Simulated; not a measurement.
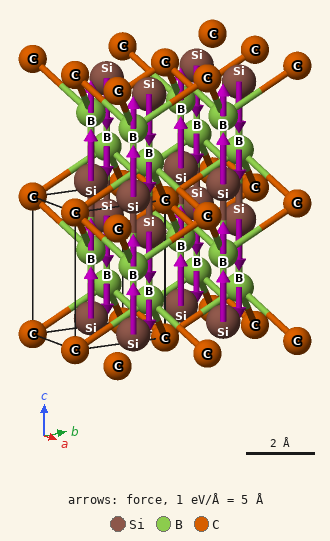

Starting geometry of crystalline Si₂B₂C (a generated structure, set up in P-3m1) (coarse preliminary run) with the computed forces as purple arrows. A ball-and-stick model of the cell of the calculation, repeated 2 × 2 × 2 with one cell outlined, seen slightly off an axis.

Level of theory: DFT PBE, scalar-relativistic, plane waves, PAW. (plane-wave cutoff 420 eV; k-point mesh 6 × 6 × 4; occupations gaussian; smearing width 0.1 eV; no spin polarisation; cell and atoms relaxed; force threshold 0.04 eV/Å; at most 70 steps)

**What follows when this structure is relaxed?**

It isn't relaxed: the largest force vector, on Si atoms, is 0.31 eV/Å. The atoms end up moving mostly along the starting forces (cosine between the two patterns 1.00). The largest moves relative to the cell, 0.77 Å, are those of Si atoms. By element the largest moves are Si 0.77 Å, B 0.49 Å. C stays in place. The drawn cell changes as follows: a = b 3.998 → 3.411 Å (−14.7 %), c 4.103 → 5.318 Å (+29.6 %); the volume changes by −5.7 %. Some distances before and after: Si–Si 2.668 → 3.816 Å, B–Si 2.075 → 2.969 Å, Si–Si 3.601 → 2.842 Å, B–Si 2.423 → 1.992 Å. New near contacts form: B–Si (2.42 → 1.99 Å). Near contacts open: B–Si (2.08 → 2.97 Å). The space group stays P-3m1 (No. 164). Over 16 accepted moves (20 points after the start) the energy falls by 310 meV per atom. The largest force component goes from 0.31 to 0.013 eV/Å. The pressure goes from −10.78 to −0.11 GPa. The line search rejected the trial steps at points 3, 8 of the run, counted from 0. The SCF was repeated twice at an unchanged geometry on a basis and grid sized afresh for the cell, which shifted the energy by 14.0 meV per atom at most. The run took 35 s on 1 thread of Arm Neoverse V1, on a shared host, peak memory 0.32 GiB.

Limits of the set-up: the k-point mesh may be coarse for a cell with partly filled bands.
